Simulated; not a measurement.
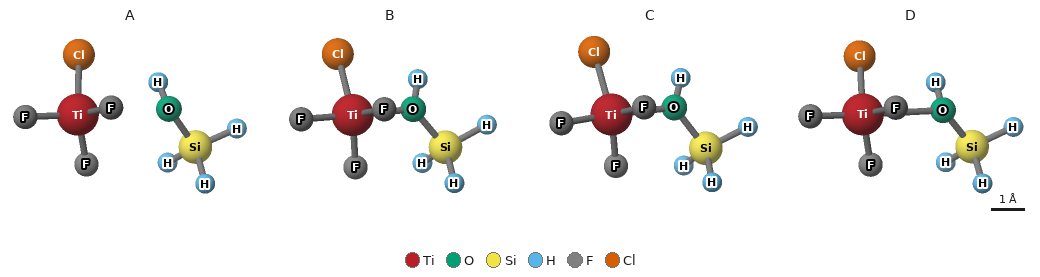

4 geometries from one relaxation of TiSiH₄OClF₃, in shuffled order. The picture is a ball-and-stick view, seen from a free direction.

The run was meant to prepare an end point of a later path (reaction) calculation, from a guessed geometry; whether the relaxed structure still is that end point isn't judged here.

These are results of RHF/def2-SVP, not measurements. Set-up: no spin polarisation; force threshold 0.03 eV/Å; at most 50 steps.

Order the frames from highest to lowest energy.

Answer. A, D, B, C. They are steps 0, 1, 3, 9, at +0.497 eV, +0.299 eV, +0.096 eV relative to the last. The atom that moves furthest after the best rigid fit is an F atom (0.55 Å). By element the largest moves are F 0.55 Å, Ti 0.51 Å, H 0.48 Å, O 0.45 Å, Si 0.34 Å, Cl 0.18 Å. Near-neighbour distances that change, for instance: O–Ti 3.107 → 2.234 Å, Si–Ti 4.358 → 3.552 Å, H–Ti 3.209 → 2.749 Å, Cl–Ti 2.327 → 2.251 Å. New bonds form, among them: O–Ti (3.11 → 2.23 Å). Bond angles that change, for instance: F–Ti–Cl 113.7° → 123.6°, F–Ti–F 105.5° → 97.5°, F–Ti–Cl 105.8° → 98.0°. Among other motions, groups turn about O–Si by about 40°. The energy falls by 0.497 eV in 9 geometry steps. The largest force component goes from 1.1 to 0.011 eV/Å. Cost: 16 s on 4 threads of Intel(R) Xeon(R) 6975P-C (Granite Rapids), with other jobs on the host, peak memory 0.47 GiB.

Limits of the set-up: the start holds two separate molecules, 2.6 Å apart at their closest, whose relative position is a soft coordinate and is computed without a dispersion correction; Hartree-Fock leaves out electron correlation.
